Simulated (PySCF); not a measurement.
# NMR shielding calculation of C3H5O3S (charge −1)

C3H5O3S, charge −1, computed with GIAO PBE/pcSseg-1 NMR shielding, non-relativistic, gas phase (PySCF 2.14.0).

The geometry comes from this level: GFN2-xTB, coordinate held. Figures and captions count atoms from 1; the log counts them from 0 in places.

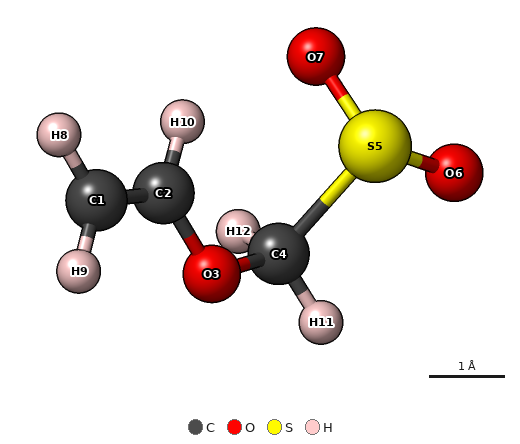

**Figure 1.** The structure as given in the input (ball-and-stick view, seen at a tilt; atoms are numbered from 1 in the order of the input). Bond lengths as drawn: C–C 1.33 Å, C–H 1.07 to 1.09 Å, C–O 1.35 to 1.42 Å, C–S 1.97 Å and O–S 1.49 Å.

### Input
```
{"job": {"kind": "nmr", "xc": "PBE", "basis": "pcSseg-1", "every": 1, "pop": false}, "charge": -1, "multiplicity": 1}
C     -2.297384     0.786008    -0.203337
C     -1.065869     0.300219    -0.320197
O     -0.490671    -0.435292     0.652929
C      0.809464    -0.910336     0.356903
S      2.051684     0.487888    -0.247078
O      3.342491    -0.175261     0.077089
O      1.768013     0.498093    -1.711272
H     -2.734249     1.368164    -0.992807
H     -2.887007     0.621631     0.682680
H     -0.463291     0.472478    -1.204890
H      1.209243    -1.333288     1.277515
H      0.789508    -1.665008    -0.436197
```

The first line tells a small driver script what to run in PySCF; the rest is the geometry in Å.

Launch command:
```bash
OMP_NUM_THREADS=1 python <driver script> task.json out
```

### The program's output
```
coarse grid: 11240 points
cycle   1  E = -740.0853485223  dE =  1.299e+00  |g| = 1.411e+00  |ddm| = 3.526e+00
cycle   2  E = -736.0445249422  dE =  4.041e+00  |g| = 4.046e+00  |ddm| = 8.533e+00
cycle   3  E = -740.2494846903  dE = -4.205e+00  |g| = 8.497e-01  |ddm| = 8.266e+00
cycle   4  E = -740.4291323701  dE = -1.796e-01  |g| = 3.907e-01  |ddm| = 1.762e+00
cycle   5  E = -740.4468397674  dE = -1.771e-02  |g| = 2.528e-01  |ddm| = 5.067e-01
cycle   6  E = -740.4605216868  dE = -1.368e-02  |g| = 6.987e-02  |ddm| = 2.628e-01
cycle   7  E = -740.4613449663  dE = -8.233e-04  |g| = 3.792e-02  |ddm| = 8.755e-02
cycle   8  E = -740.4616698448  dE = -3.249e-04  |g| = 9.805e-03  |ddm| = 4.415e-02
cycle   9  E = -740.4616795332  dE = -9.688e-06  |g| = 6.619e-03  |ddm| = 1.565e-02
cycle  10  E = -740.4616885370  dE = -9.004e-06  |g| = 1.552e-03  |ddm| = 7.067e-03
final grid: 105856 points
cycle  11  E = -740.5622714116  dE =  1.970e-05  |g| = 2.250e-02  |ddm| = 3.805e-02
cycle  12  E = -740.5617827498  dE =  4.887e-04  |g| = 5.370e-02  |ddm| = 7.264e-02
cycle  13  E = -740.5623643211  dE = -5.816e-04  |g| = 4.589e-03  |ddm| = 5.808e-02
cycle  14  E = -740.5623688047  dE = -4.484e-06  |g| = 1.145e-03  |ddm| = 4.565e-03
cycle  15  E = -740.5623690237  dE = -2.190e-07  |g| = 5.121e-04  |ddm| = 1.300e-03
cycle  16  E = -740.5623690724  dE = -4.878e-08  |g| = 2.012e-04  |ddm| = 7.600e-04
cycle  17  E = -740.5623690805  dE = -8.110e-09  |g| = 4.428e-05  |ddm| = 2.202e-04
cycle  18  E = -740.5623690811  dE = -5.232e-10  |g| = 1.004e-05  |ddm| = 7.953e-05
```

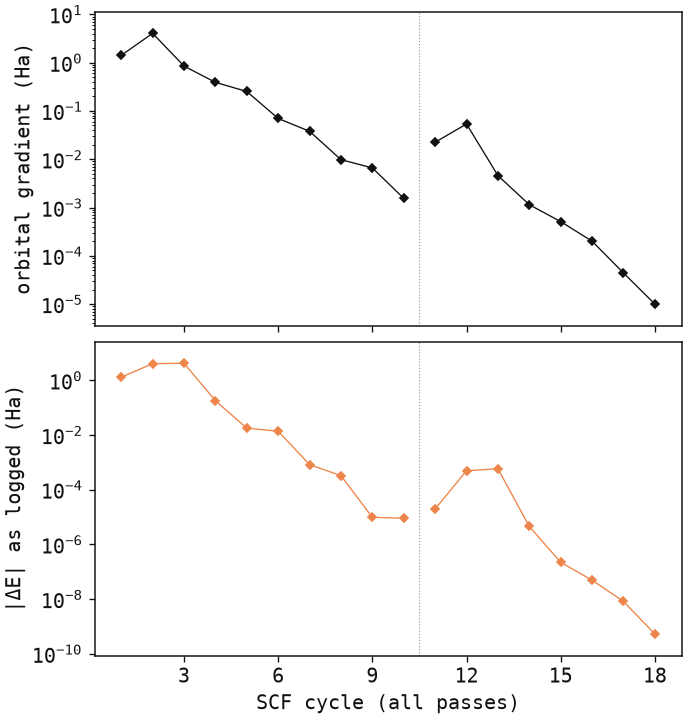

**Figure 2.** Convergence of the self-consistent field: orbital gradient and size of the energy change against the SCF cycle. The dotted line marks the change from a coarse to the final integration grid. The first 10 cycles use a coarse grid, the final grid takes over at cycle 11, and the field converges after 18 cycles in all.

```
converged SCF energy = -740.5623690811

GIAO shielding tensors (ppm)
atom      isotropic    diamagn.    paramagn.     s11        s22        s33       span
  0 C      106.329     254.506    -148.178     19.639    141.295    158.052    138.412
  1 C       21.818     254.728    -232.910    -81.814     37.432    109.836    191.650
  2 O      167.057     396.733    -229.676     32.690    199.423    269.057    236.366
  3 C       71.490     250.247    -178.757     41.113     57.195    116.161     75.048
  4 S      -10.827    1049.646   -1060.473   -145.061    -30.592    143.171    288.232
  5 O       76.156     399.715    -323.559    -18.996     23.567    223.898    242.894
  6 O       74.802     404.868    -330.066    -61.454     61.241    224.618    286.073
  7 H       28.469      30.819      -2.350     26.597     27.204     31.606      5.009
  8 H       28.108      31.666      -3.558     25.649     26.670     32.003      6.354
  9 H       22.924      31.913      -8.989     18.318     21.678     28.775     10.456
 10 H       27.815      32.599      -4.783     25.182     27.592     30.672      5.490
 11 H       28.677      31.949      -3.271     25.436     27.453     33.143      7.707
```

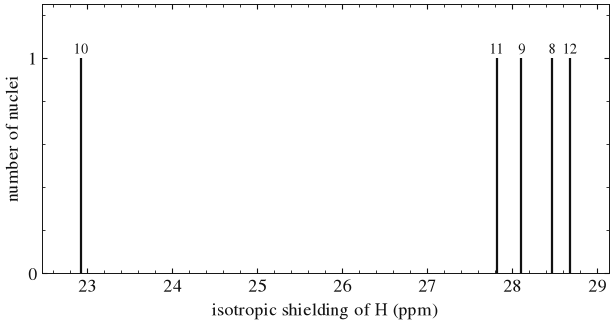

**Figure 3.** Isotropic shieldings of the hydrogen nuclei in this fixed geometry, labelled by atom number; shielding grows to the right, so chemical shift grows to the left. The least shielded is H10 (22.9 ppm), the most shielded H12 (28.7 ppm).

### Key numbers

```tsv
quantity	value
outcome	converged
total energy	−740.562369 hartree
HOMO	0.65 eV
LUMO	3.43 eV
isotropic shielding, C	21.8 to 106.3 ppm
isotropic shielding, O	74.8 to 167.1 ppm
isotropic shielding, S	−10.8 ppm
isotropic shielding, H	22.9 to 28.7 ppm
hardware	1 CPU thread, shared host
wall time	22 s
peak memory	0.63 GiB
```

### Notes

The highest filled orbital lies above zero: either the extra electron isn't bound at this level, or the self-interaction error of the functional lifts the level.

Hardware: one thread of AMD EPYC 7B13. The machine was shared with other jobs.
